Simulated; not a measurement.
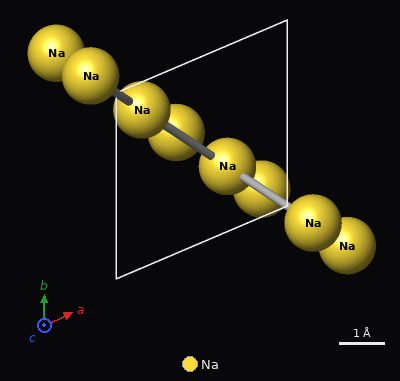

Crystalline Na (built on the iodine_64 type) (coarse preliminary run), before the relaxation. A ball-and-stick model of the cell of the calculation, seen along the c axis.

Case: iodine type (Cmce, No. 64).

The calculation used an electronic-structure code, DFT PBE, scalar-relativistic, plane waves, PAW.

The input:
```yaml
crystal:
  lattice:
    - [3.5168155711, -2.3243460598, 0.0]
    - [3.5168155711, 2.3243460598, 0.0]
    - [0.0, 0.0, 9.4815868465]
  atoms:
    - { symbol: Na, position: [0.85, 0.15, 0.117] }
    - { symbol: Na, position: [0.65, 0.35, 0.617] }
    - { symbol: Na, position: [0.15, 0.85, 0.883] }
    - { symbol: Na, position: [0.35, 0.65, 0.383] }
basis:
  ecutwfc: 420
kpoints:
  mp_grid: { grid: [4, 4, 2] }
hamiltonian:
  xc: pbe
scf:
  occupations: { method: gaussian, width: 0.1 }
  lower_state_search: "off"
output:
  forces: true
  stress: true
  eigenvalues: true
relax:
  adjacent_minimum: "off"
  f_tol: 0.04
  max_steps: 70
  cell: { stress_tol: 0.4 }
```

Where does the relaxation end?

Answer. The energy falls by 0.690 eV per cell of the calculation in 4 accepted moves (5 points after the start). Largest force component: 0.58 eV/Å at the start, 0.0025 eV/Å at the end. The pressure goes from 0.40 to 0.02 GPa. At 1 point the geometry stayed and the basis and grid were re-selected for the new cell (energy shift of less than 0.05 meV per cell of the calculation at most each time). The largest moves relative to the cell, 0.51 Å, are those of Na1, Na2, Na3 and Na4. Na3 goes roughly along [1 −1 0]. The volume changes by −4.2 %, with a = b 4.216 → 4.019 Å (−4.7 %), c 9.482 → 9.404 Å (−0.8 %), γ 66.9° → 77.9°. Some distances before and after: Na1–Na3 2.621 → 3.456 Å, Na1–Na3 (another image) 3.938 → 3.449 Å, Na1–Na4 3.430 → 3.448 Å. Bond angles that change, for instance: Na3–Na1–Na4 105.2° → 85.8°, Na3–Na1–Na4 169.5° → 180.0°, Na4–Na1–Na4 85.3° → 94.2°. The space group (tolerance 0.01 Å) goes from Cmce (No. 64) to Fmmm (No. 69). The run took about 7 core-seconds on a shared host.

The structure at the end:

```
CELL_PARAMETERS angstrom
3.12656 -2.52543 0.00000
3.12656 2.52543 0.00000
0.00000 0.00000 9.40396
ATOMIC_POSITIONS crystal
Na 0.74953 0.25047 0.12515
Na 0.75047 0.24953 0.62515
Na 0.25047 0.74953 0.87485
Na 0.24953 0.75047 0.37485
```

After the run, drawn alike:

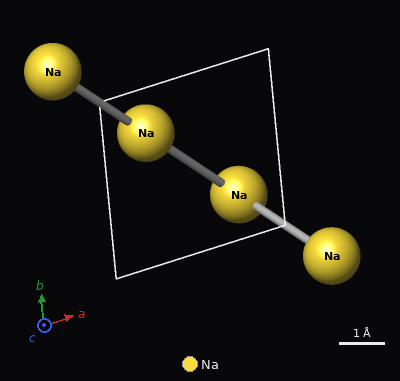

Limits of the set-up: the k-point mesh is coarse for a cell with partly filled bands.
